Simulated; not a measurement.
For Ag²⁺ in [Kr] 4d9, the spin moment of the 4d shell is fixed at a series of values. Level of theory: scalar-relativistic Kohn-Sham, PBE, spin-polarised, spherical densities, point nucleus. Computed with the in-house radial solver. Wanted, and plotted below: the energy and the exchange splitting.

The energy falls with the moment, to −0.184 eV at M = 1 μB, the largest moment run; with one electron or hole in the shell the exact energy would hardly depend on M, so most of the fall is the functional's fractional-spin error. A fit E = −I M²/4 gives an exchange integral I of about 0.73 eV, and the exchange splitting grows nearly in proportion to M, to 0.735 eV (0.74 eV per μB).

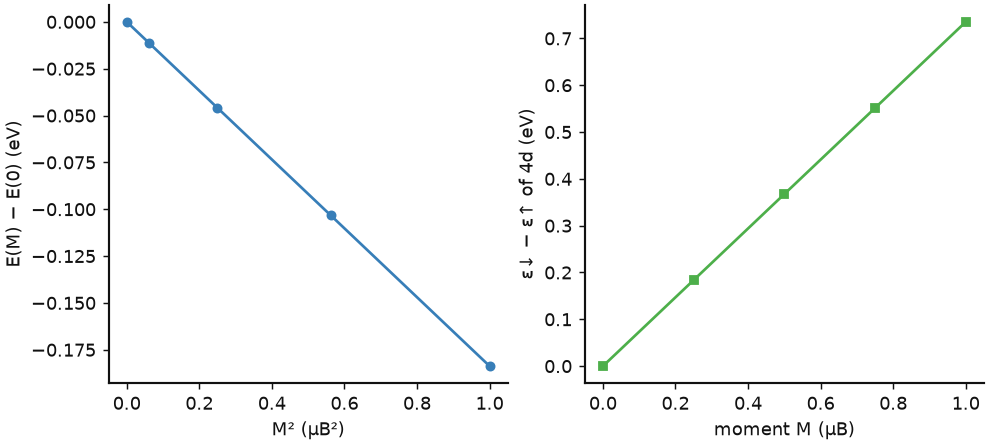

Run times: 5 timed runs behind this took 0.2 to 0.21 s of wall time each (median 0.21 s), on one thread (processor not recorded).
